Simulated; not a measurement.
# C6CrO6, C5CrO5, C4CrO4 and more: relaxing the atoms, part 3 of 4

Aim: for C6CrO6, C5CrO5, C4CrO4 and more, 14 runs in a chain (relaxing the atoms).

DFT PBE0, Gaussian basis def2-TZVP, and further levels as typed in the inputs. Earlier steps stand in the parts before.

## Step 6: Relaxing the atoms: C4CrO4

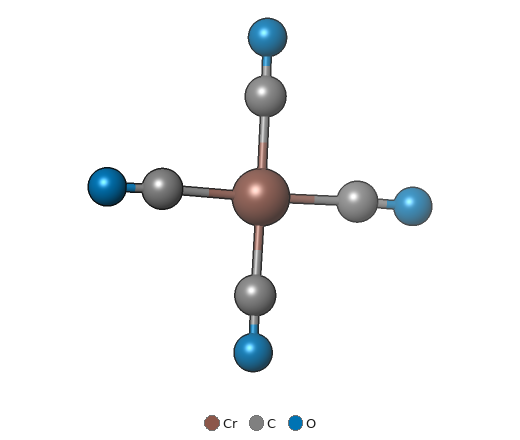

The structure of this step (chromium brown, carbon grey, oxygen blue).

Input file input.yaml:

```yaml
relax:
  f_tol: 0.001
  max_steps: 200
crystal:
  periodic: [false, false, false]
  atoms:
    - { symbol: Cr, position_ang: [0.032487, -0.012235, -0.010563] }
    - { symbol: C, position_ang: [1.978541, 0.017308, -0.046031] }
    - { symbol: C, position_ang: [-1.965104, -0.015224, 0.006381] }
    - { symbol: C, position_ang: [-0.004987, 2.029242, -0.041203] }
    - { symbol: C, position_ang: [-0.006448, -2.007681, 0.022675] }
    - { symbol: O, position_ang: [3.108002, -0.003449, -0.017557] }
    - { symbol: O, position_ang: [-3.129156, 0.011656, -0.022012] }
    - { symbol: O, position_ang: [0.022894, 3.148032, 0.01005] }
    - { symbol: O, position_ang: [0.018017, -3.143675, -0.002458] }
magnetization:
  spin_polarized: true
  initial_magnetization: 1
total_charge: 1
basis:
  gaussian: { orbitals: def2-TZVP }
hamiltonian:
  xc: pbe0
scf:
  lower_state_search: light
```

Started as:

```console
dft run input.yaml --threads 16 --pin off --max-ram 49152MiB --backend cpu --events-out ev --progress --plain --runs-dir out
```

What it wrote, shortened:

```text
Warning: RAYON_NUM_THREADS=16 ignored (pool sized by the plan → 16); use --threads N
[...]
Functional definition: PBE0
[...]
1813 factors; their error is unknown
[...]
mean field -40735.48189096 eV, -1497.0013479913 hartree, gradient 9.7e-6 eV, S^2 1.621615; 8 other end points of the search recorded, 0 dependent functions left out
[...]
reference -40735.48192429 eV, -1497.0013492162 hartree; 40, 39 occupied and 253, 254 virtual orbitals, 1813 factors
[...]
Atom 4 at     0.006479    -2.018252    -0.004533 Å, force     0.000097    -0.000309     0.000088 eV/Å
Atom 5 at     3.122268     0.001823    -0.021416 Å, force     0.000436    -0.000105     0.000019 eV/Å
Atom 6 at    -3.110202     0.003473    -0.001535 Å, force    -0.000293    -0.000111    -0.000001 eV/Å
Atom 7 at     0.005162     3.144278    -0.020982 Å, force     0.000047     0.000183    -0.000094 eV/Å
Atom 8 at     0.006849    -3.138907    -0.000525 Å, force    -0.000019     0.000090    -0.000124 eV/Å
Dipole moment:    -0.000008     0.000012    -0.000086 e Å
```

Run time: 5.9 min. Hardware: 16 threads of Intel Xeon Platinum 8259CL at 2.50GHz (Skylake/Cascade Lake), shared host; peak memory 2.1 GiB.

Step by step:

```
step  energy from step 1 (eV)  largest force component (eV/Å)
   1                   0.0000                          4.6724
   2                  -0.1456                          0.2928
   3                  -0.1526                          0.1404
   4                  -0.1502                          0.3128
   5                  -0.1538                          0.1722
   6                  -0.1558                          0.0592
   7                  -0.1560                          0.0157
   8                  -0.1560                          0.0042
   9                  -0.1560                          0.0022
  10                  -0.1560                          0.0004
```

Step 1 is the start. Step 4 was tried and not accepted.

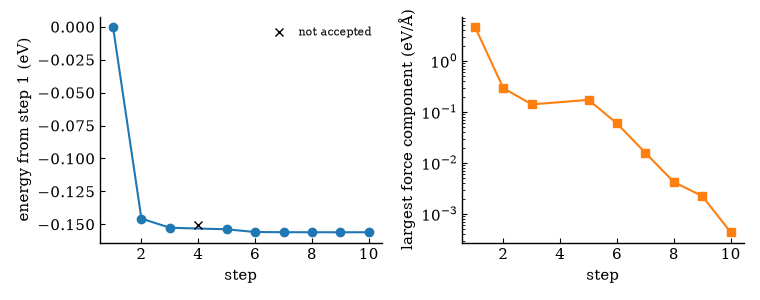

Energy and largest force along the relaxation.

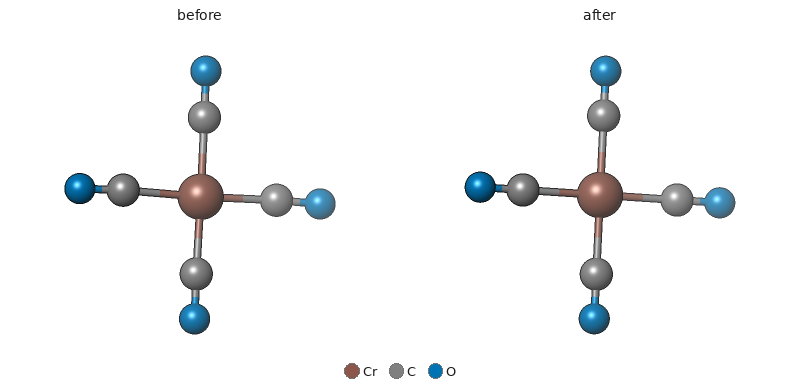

The structure before (left) and after (right) the relaxation, drawn at the same scale.

Before: Bond lengths: Cr1–C2 1.947 Å, Cr1–C3 1.998 Å, Cr1–C4 2.042 Å, Cr1–C5 1.996 Å, C2–O6 1.130 Å, C3–O7 1.165 Å, C4–O8 1.120 Å, C5–O9 1.137 Å. Angles: Cr1–C2–O6 176.9°, C2–Cr1–C3 179.0°, C2–Cr1–C4 90.2°, C2–Cr1–C5 92.0°, C3–Cr1–C4 89.0°, C3–Cr1–C5 88.8°, C4–Cr1–C5 177.8°, Cr1–C3–O7 177.6°, Cr1–C4–O8 175.7°, Cr1–C5–O9 176.8°.

After: Bond lengths: Cr1–C2 1.994 Å, Cr1–C3 1.994 Å, Cr1–C4 2.021 Å, Cr1–C5 2.021 Å, C2–O6 1.123 Å, C3–O7 1.123 Å, C4–O8 1.121 Å, C5–O9 1.121 Å. Angles: Cr1–C2–O6 179.9°, C2–Cr1–C3 180.0°, C2–Cr1–C4 90.0°, C2–Cr1–C5 90.0°, C3–Cr1–C4 90.0°, C3–Cr1–C5 90.0°, C4–Cr1–C5 180.0°, Cr1–C3–O7 179.9°, Cr1–C4–O8 180.0°, Cr1–C5–O9 180.0°.

## Step 7: Relaxing the atoms

Input file input.yaml:

```yaml
relax:
  f_tol: 0.001
  max_steps: 200
crystal:
  periodic: [false, false, false]
  atoms:
    - { symbol: Cr, position_ang: [0.032487, -0.012235, -0.010563] }
    - { symbol: C, position_ang: [2.078541, 0.017308, -0.046031] }
    - { symbol: C, position_ang: [-2.065104, -0.015224, 0.006381] }
    - { symbol: C, position_ang: [-0.004987, 2.129242, -0.041203] }
    - { symbol: C, position_ang: [-0.006448, -2.107681, 0.022675] }
    - { symbol: O, position_ang: [3.208002, -0.003449, -0.017557] }
    - { symbol: O, position_ang: [-3.229156, 0.011656, -0.022012] }
    - { symbol: O, position_ang: [0.022894, 3.248032, 0.01005] }
    - { symbol: O, position_ang: [0.018017, -3.243675, -0.002458] }
magnetization:
  spin_polarized: true
  initial_magnetization: 3
total_charge: 1
basis:
  gaussian: { orbitals: def2-TZVP }
hamiltonian:
  xc: pbe0
scf:
  lower_state_search: light
```

Started as:

```console
dft run input.yaml --threads 16 --pin off --max-ram 49152MiB --backend cpu --events-out ev --progress --plain --runs-dir out
```

What it wrote, shortened:

```text
Warning: RAYON_NUM_THREADS=16 ignored (pool sized by the plan → 16); use --threads N
[...]
[... 1 set-up line as earlier in the session ...]
[...]
1813 factors; their error is unknown
[...]
mean field -40736.15843530 eV, -1497.0262105373 hartree, gradient 4.7e-5 eV, S^2 3.887311; 2 other end points of the search recorded, 0 dependent functions left out
[...]
reference -40736.15846901 eV, -1497.0262117761 hartree; 41, 38 occupied and 252, 255 virtual orbitals, 1813 factors
[...]
Atom 4 at     0.006031    -2.026470    -0.004913 Å, force    -0.000197    -0.000246     0.000033 eV/Å
Atom 5 at     3.156691     0.002250    -0.021274 Å, force    -0.000008     0.000101    -0.000001 eV/Å
Atom 6 at    -3.144360     0.002938    -0.001050 Å, force    -0.000082    -0.000036     0.000009 eV/Å
Atom 7 at     0.005605     3.153225    -0.020984 Å, force     0.000166     0.000053    -0.000026 eV/Å
Atom 8 at     0.005858    -3.147834    -0.001431 Å, force     0.000127     0.000259    -0.000015 eV/Å
Dipole moment:     0.000087     0.000024    -0.000007 e Å
```

Wall time 30 s (16 threads of Intel Xeon Platinum 8259CL at 2.50GHz (Skylake/Cascade Lake), shared host); peak memory 1.4 GiB.

Step by step:

```
step  E - E(step 1) (eV)  largest force component (eV/Å)
   1              0.0000                          4.8531
   2             -0.2206                          0.5295
   3             -0.2411                          0.2814
   4             -0.2430                          0.0030
   5             -0.2430                          0.0019
   6             -0.2430                          0.0003
```

Step 1 is the start.

Before: Bond lengths: Cr1–C2 2.047 Å, Cr1–C3 2.098 Å, Cr1–C4 2.142 Å, Cr1–C5 2.096 Å, C2–O6 1.130 Å, C3–O7 1.165 Å, C4–O8 1.120 Å, C5–O9 1.137 Å. Angles: Cr1–C2–O6 176.9°, C2–Cr1–C3 179.1°, C2–Cr1–C4 90.2°, C2–Cr1–C5 91.9°, C3–Cr1–C4 89.1°, C3–Cr1–C5 88.8°, C4–Cr1–C5 177.9°, Cr1–C3–O7 177.7°, Cr1–C4–O8 175.8°, Cr1–C5–O9 176.8°.

After: Bond lengths: Cr1–C2 2.029 Å, Cr1–C3 2.029 Å, Cr1–C4 2.029 Å, Cr1–C5 2.029 Å, C2–O6 1.121 Å, C3–O7 1.121 Å, C4–O8 1.121 Å, C5–O9 1.121 Å. Angles: Cr1–C2–O6 180.0°, C2–Cr1–C3 180.0°, C2–Cr1–C4 90.0°, C2–Cr1–C5 90.0°, C3–Cr1–C4 90.0°, C3–Cr1–C5 90.0°, C4–Cr1–C5 180.0°, Cr1–C3–O7 180.0°, Cr1–C4–O8 180.0°, Cr1–C5–O9 180.0°.

## Step 8: Relaxing the atoms

Input file input.yaml:

```yaml
relax:
  f_tol: 0.001
  max_steps: 200
crystal:
  periodic: [false, false, false]
  atoms:
    - { symbol: Cr, position_ang: [0.032487, -0.012235, -0.010563] }
    - { symbol: C, position_ang: [1.306446, 1.345214, 1.281875] }
    - { symbol: C, position_ang: [1.362802, -1.34313, -1.321525] }
    - { symbol: C, position_ang: [-1.332893, 1.357148, -1.369108] }
    - { symbol: C, position_ang: [-1.334354, -1.335587, 1.350581] }
    - { symbol: O, position_ang: [1.958314, 1.976863, 1.962754] }
    - { symbol: O, position_ang: [1.981156, -1.968655, -2.002324] }
    - { symbol: O, position_ang: [-1.957417, 1.998343, -1.970262] }
    - { symbol: O, position_ang: [-1.962294, -1.993986, 1.977854] }
magnetization:
  spin_polarized: true
  initial_magnetization: 5
total_charge: 1
basis:
  gaussian: { orbitals: def2-TZVP }
hamiltonian:
  xc: pbe0
scf:
  lower_state_search: light
```

Started as:

```console
dft run input.yaml --threads 16 --pin off --max-ram 49152MiB --backend cpu --events-out ev --progress --plain --runs-dir out
```

What it wrote, shortened:

```text
Warning: RAYON_NUM_THREADS=16 ignored (pool sized by the plan → 16); use --threads N
[...]
[... 1 set-up line as earlier in the session ...]
[...]
1813 factors; their error is unknown
[...]
mean field -40736.04041264 eV, -1497.0218732847 hartree, gradient 5.9e-5 eV, S^2 8.759899; 0 other end points of the search recorded, 0 dependent functions left out
[...]
reference -40736.04044864 eV, -1497.0218746077 hartree; 42, 37 occupied and 251, 256 virtual orbitals, 1813 factors
[...]
Atom 4 at    -1.235875    -1.243535     1.233507 Å, force    -0.000023    -0.000186     0.000309 eV/Å
Atom 5 at     1.891062     1.896869     1.878189 Å, force    -0.000272    -0.000396    -0.000490 eV/Å
Atom 6 at     1.899584    -1.884039    -1.899696 Å, force    -0.000328     0.000451     0.000506 eV/Å
Atom 7 at    -1.886564     1.887770    -1.902404 Å, force     0.000209    -0.000353     0.000412 eV/Å
Atom 8 at    -1.879768    -1.889922     1.879260 Å, force     0.000166     0.000313    -0.000407 eV/Å
Dipole moment:    -0.000033     0.000001    -0.000016 e Å
```

Run time: 30 s. Hardware: 16 threads of Intel Xeon Platinum 8259CL at 2.50GHz (Skylake/Cascade Lake), shared host; peak memory 1.4 GiB.

Relaxation path:

```csv
step,E - E(step 1) (eV),largest force component (eV/Å)
1,0.0000,3.7990
2,-0.3254,0.2656
3,-0.3539,0.0851
4,-0.3577,0.0109
5,-0.3577,0.0006
6,-0.3577,0.0011
7,-0.3577,0.0005
```

Step 1 is the start.

Before: Bond lengths: Cr1–C2 2.266 Å, Cr1–C3 2.293 Å, Cr1–C4 2.363 Å, Cr1–C5 2.339 Å, C2–O6 1.135 Å, C3–O7 1.112 Å, C4–O8 1.078 Å, C5–O9 1.105 Å. Angles: Cr1–C2–O6 177.0°, C2–Cr1–C3 110.3°, C2–Cr1–C4 107.8°, C2–Cr1–C5 109.6°, C3–Cr1–C4 110.0°, C3–Cr1–C5 110.1°, C4–Cr1–C5 108.9°, Cr1–C3–O7 177.1°, Cr1–C4–O8 178.7°, Cr1–C5–O9 177.9°.

After: Bond lengths: Cr1–C2 2.155 Å, Cr1–C3 2.155 Å, Cr1–C4 2.155 Å, Cr1–C5 2.155 Å, C2–O6 1.118 Å, C3–O7 1.118 Å, C4–O8 1.118 Å, C5–O9 1.118 Å. Angles: Cr1–C2–O6 180.0°, C2–Cr1–C3 109.5°, C2–Cr1–C4 109.5°, C2–Cr1–C5 109.5°, C3–Cr1–C4 109.5°, C3–Cr1–C5 109.5°, C4–Cr1–C5 109.5°, Cr1–C3–O7 180.0°, Cr1–C4–O8 180.0°, Cr1–C5–O9 180.0°.

## Step 9: Relaxing the atoms: C3CrO3

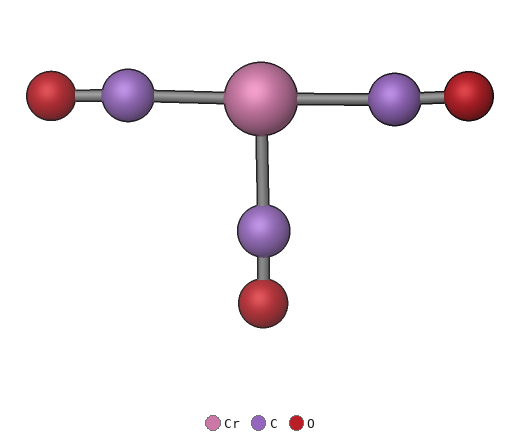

The structure of this step (chromium pink, carbon purple, oxygen red).

Input file input.yaml:

```yaml
relax:
  f_tol: 0.001
  max_steps: 200
crystal:
  periodic: [false, false, false]
  atoms:
    - { symbol: Cr, position_ang: [0.032487, -0.012235, -0.010563] }
    - { symbol: C, position_ang: [-0.021459, 0.017308, 2.053969] }
    - { symbol: C, position_ang: [0.034896, -0.015224, -2.093619] }
    - { symbol: C, position_ang: [2.095013, 0.029242, -0.041203] }
    - { symbol: O, position_ang: [-0.006448, -0.007681, 3.252675] }
    - { symbol: O, position_ang: [-0.021998, -0.003449, -3.247557] }
    - { symbol: O, position_ang: [3.230844, 0.011656, -0.022012] }
magnetization:
  spin_polarized: true
  initial_magnetization: 3
total_charge: 1
basis:
  gaussian: { orbitals: def2-TZVP }
hamiltonian:
  xc: pbe0
scf:
  lower_state_search: light
```

Started as:

```console
dft run input.yaml --threads 16 --pin off --max-ram 49152MiB --backend cpu --events-out ev --progress --plain --runs-dir out
```

What it wrote, shortened:

```text
Warning: RAYON_NUM_THREADS=16 ignored (pool sized by the plan → 16); use --threads N
[...]
[... 1 set-up line as earlier in the session ...]
[...]
1482 factors; their error is unknown
[...]
mean field -37653.28377636 eV, -1383.7326564687 hartree, gradient 3.2e-5 eV, S^2 3.884305; 6 other end points of the search recorded, 0 dependent functions left out
[...]
reference -37653.28380692 eV, -1383.7326575920 hartree; 34, 31 occupied and 197, 200 virtual orbitals, 1482 factors
[...]
Atom 2 at     0.017265    -0.006854    -2.052624 Å, force    -0.000012     0.000036    -0.000018 eV/Å
Atom 3 at     2.020076     0.012584    -0.015781 Å, force     0.000195     0.000024    -0.000017 eV/Å
Atom 4 at     0.042304     0.003134     3.142482 Å, force    -0.000042     0.000013    -0.000056 eV/Å
Atom 5 at     0.040398    -0.008768    -3.173110 Å, force    -0.000005    -0.000023     0.000123 eV/Å
Atom 6 at     3.145109     0.021356    -0.015973 Å, force    -0.000227    -0.000016    -0.000092 eV/Å
Dipole moment:    -0.561181    -0.004373     0.000116 e Å
```

It took 28 s on 16 threads of Intel Xeon Platinum 8259CL at 2.50GHz (Skylake/Cascade Lake), shared host; peak memory 0.93 GiB.

The steps of the relaxation:

| step | E - E(step 1) (eV) | largest force component (eV/Å) |
| --- | --- | --- |
| 1 | 0.0000 | 7.6358 |
| 2 | -0.4690 | 0.7110 |
| 3 | -0.4876 | 0.2965 |
| 4 | -0.4910 | 0.0761 |
| 5 | -0.4915 | 0.0154 |
| 6 | -0.4915 | 0.0049 |
| 7 | -0.4915 | 0.0002 |

Step 1 is the start.

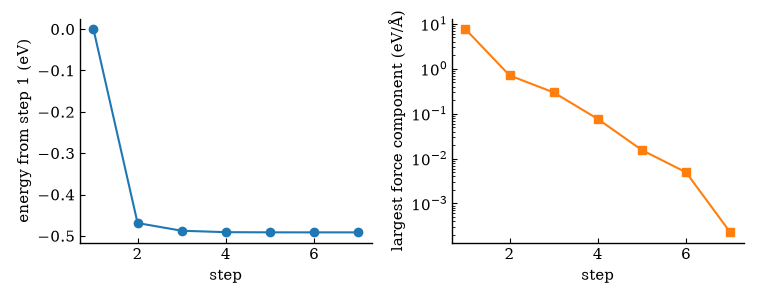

Energy and largest force along the relaxation.

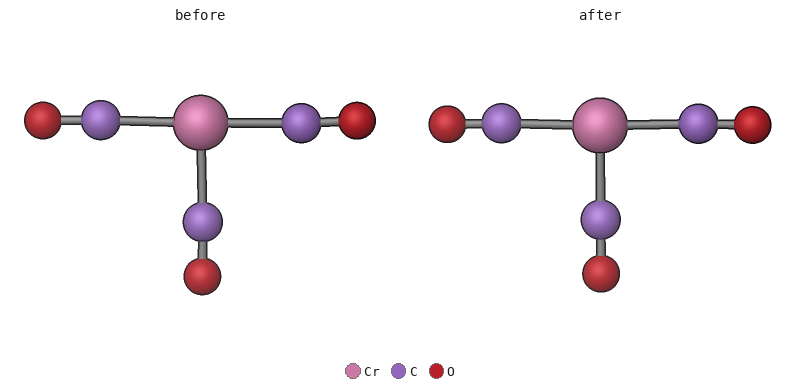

The structure before (left) and after (right) the relaxation, drawn at the same scale.

Before: Bond lengths: Cr1–C2 2.065 Å, Cr1–C3 2.083 Å, Cr1–C4 2.063 Å, C2–O5 1.199 Å, C3–O6 1.155 Å, C4–O7 1.136 Å. Angles: Cr1–C2–O5 177.0°, C2–Cr1–C3 178.4°, C2–Cr1–C4 92.3°, C3–Cr1–C4 89.1°, Cr1–C3–O6 177.0°, Cr1–C4–O7 177.3°.

After: Bond lengths: Cr1–C2 2.038 Å, Cr1–C3 2.038 Å, Cr1–C4 1.960 Å, C2–O5 1.121 Å, C3–O6 1.121 Å, C4–O7 1.125 Å. Angles: Cr1–C2–O5 177.6°, C2–Cr1–C3 177.6°, C2–Cr1–C4 91.2°, C3–Cr1–C4 91.2°, Cr1–C3–O6 177.6°, Cr1–C4–O7 180.0°.

## Step 10: Relaxing the atoms

Input file input.yaml:

```yaml
relax:
  f_tol: 0.001
  max_steps: 200
crystal:
  periodic: [false, false, false]
  atoms:
    - { symbol: Cr, position_ang: [0.032487, -0.012235, -0.010563] }
    - { symbol: C, position_ang: [2.228541, 0.017308, -0.046031] }
    - { symbol: C, position_ang: [-1.090129, 1.933319, 0.006381] }
    - { symbol: C, position_ang: [-1.130012, -1.919301, -0.041203] }
    - { symbol: O, position_ang: [3.373552, -0.007681, 0.022675] }
    - { symbol: O, position_ang: [-1.712035, 2.923696, -0.017557] }
    - { symbol: O, position_ang: [-1.689193, -2.915488, -0.022012] }
magnetization:
  spin_polarized: true
  initial_magnetization: 5
total_charge: 1
basis:
  gaussian: { orbitals: def2-TZVP }
hamiltonian:
  xc: pbe0
scf:
  lower_state_search: light
```

Started as:

```console
dft run input.yaml --threads 16 --pin off --max-ram 49152MiB --backend cpu --events-out ev --progress --plain --runs-dir out
```

What it wrote, shortened:

```text
Warning: RAYON_NUM_THREADS=16 ignored (pool sized by the plan → 16); use --threads N
[...]
[... 1 set-up line as earlier in the session ...]
[...]
1482 factors; their error is unknown
[...]
mean field -37654.16139394 eV, -1383.7649083201 hartree, gradient 7.0e-5 eV, S^2 8.759326; 0 other end points of the search recorded, 0 dependent functions left out
[...]
reference -37654.16142851 eV, -1383.7649095906 hartree; 35, 30 occupied and 196, 201 virtual orbitals, 1482 factors
[...]
Atom 2 at    -1.072572     1.866243    -0.010907 Å, force    -0.000042    -0.000339    -0.000122 eV/Å
Atom 3 at    -1.074609    -1.859404    -0.026933 Å, force    -0.000151     0.000135    -0.000109 eV/Å
Atom 4 at     3.269986     0.000939    -0.004951 Å, force    -0.000041     0.000002     0.000054 eV/Å
Atom 5 at    -1.630708     2.833853    -0.008514 Å, force     0.000074     0.000101     0.000054 eV/Å
Atom 6 at    -1.633797    -2.826393    -0.032852 Å, force     0.000114    -0.000008     0.000047 eV/Å
Dipole moment:     0.000026     0.000011    -0.000045 e Å
```

It took 20 s on 16 threads of Intel Xeon Platinum 8259CL at 2.50GHz (Skylake/Cascade Lake), shared host; peak memory 0.92 GiB.

Relaxation path:

| step | E - E(step 1) (eV) | largest force component (eV/Å) |
| --- | --- | --- |
| 1 | 0.0000 | 4.9799 |
| 2 | -0.3124 | 0.2205 |
| 3 | -0.3196 | 0.1127 |
| 4 | -0.3206 | 0.0016 |
| 5 | -0.3206 | 0.0103 |
| 6 | -0.3206 | 0.0002 |
| 7 | -0.3207 | 0.0003 |

Step 1 is the start.

Before: Bond lengths: Cr1–C2 2.197 Å, Cr1–C3 2.246 Å, Cr1–C4 2.234 Å, C2–O5 1.147 Å, C3–O6 1.170 Å, C4–O7 1.143 Å. Angles: Cr1–C2–O5 175.2°, C2–Cr1–C3 119.2°, C2–Cr1–C4 122.1°, C3–Cr1–C4 118.7°, Cr1–C3–O6 177.3°, Cr1–C4–O7 177.3°.

After: Bond lengths: Cr1–C2 2.151 Å, Cr1–C3 2.151 Å, Cr1–C4 2.151 Å, C2–O5 1.117 Å, C3–O6 1.117 Å, C4–O7 1.117 Å. Angles: Cr1–C2–O5 180.0°, C2–Cr1–C3 120.0°, C2–Cr1–C4 120.0°, C3–Cr1–C4 120.0°, Cr1–C3–O6 180.0°, Cr1–C4–O7 180.0°.

[end of part 3 of 4]
